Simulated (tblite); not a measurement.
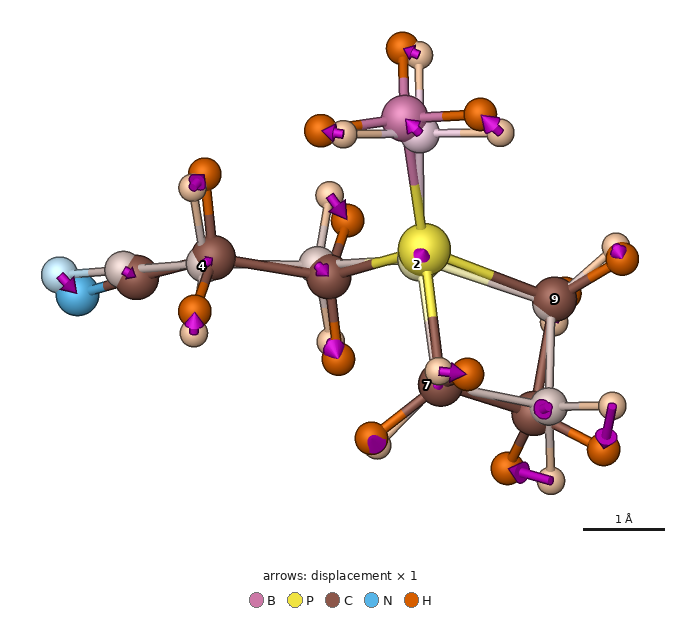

This is a relaxation of C₆H₁₃BNP. The starting structure is drawn faded, the final one solid; purple arrows show the displacements, at their true length. The two geometries are superimposed by the best rigid fit.

A ball-and-stick model, seen at a tilt.

These are results of GFN2-xTB geometry optimisation, gas phase (tblite 0.8.0), not measurements. 

Atoms of which element are displaced furthest, and by how much?

Answer. Hydrogen: up to 0.81 Å, against 0.36 Å for carbon.

Describe the change and its energy.

Answer. After 139 geometry steps the energy has fallen by 12.4 kcal/mol. The largest move after the best rigid fit is that of an H atom, 0.81 Å. By element the largest moves are H 0.81 Å, C 0.36 Å, N 0.33 Å, B 0.28 Å, P 0.23 Å. Among the contacts that change: C–P 1.793 → 1.861 Å, C–P 1.819 → 1.852 Å, C–H 1.125 → 1.095 Å, C–C 1.512 → 1.532 Å. Bond angles that change, for instance: C–P–C 114.5° → 102.2°, B–P–C 114.6° → 125.7°, C–P–C 113.8° → 103.3°. The run took 0.69 s on 1 thread of AMD EPYC 9R45, on a shared host.
